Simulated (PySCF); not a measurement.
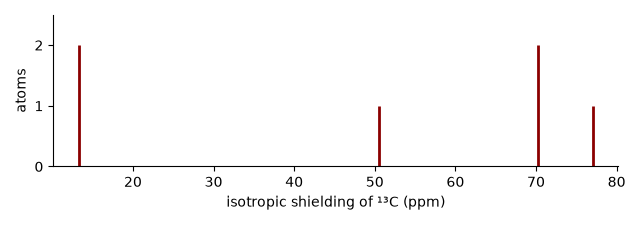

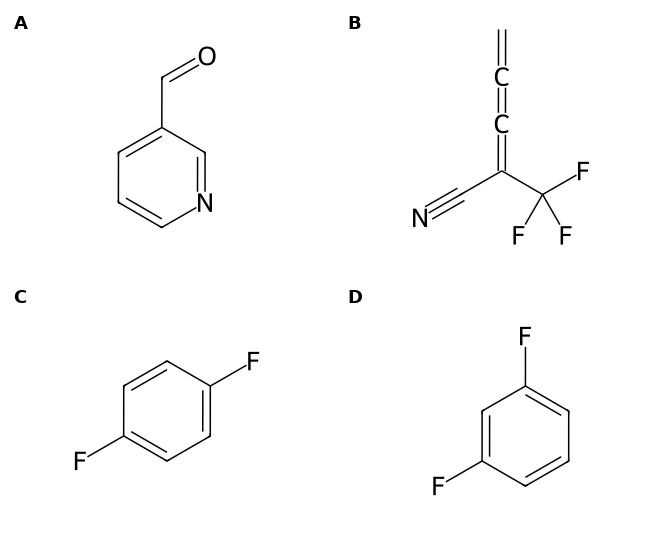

The sticks are computed shieldings of one of the molecules, for one fixed geometry (GFN2-xTB) with near-equal lines merged to their mean. Low shielding means a high chemical shift. Method: GIAO PBE0/pcSseg-1 NMR shielding, non-relativistic, gas phase (PySCF 2.14.0).

### Which molecule gives this pattern?

D, `Fc1cccc(F)c1`. Its 6 C atoms give lines at 13.3 (2 atoms), 50.6, 70.2 (2 atoms), 77.0 ppm.

Cost: 4 timed runs behind this (PBE0/pcSseg-1 NMR shielding; inputs of 12 to 13 atoms) needed 12 to 21 s of wall time each, on one thread (processor not recorded).
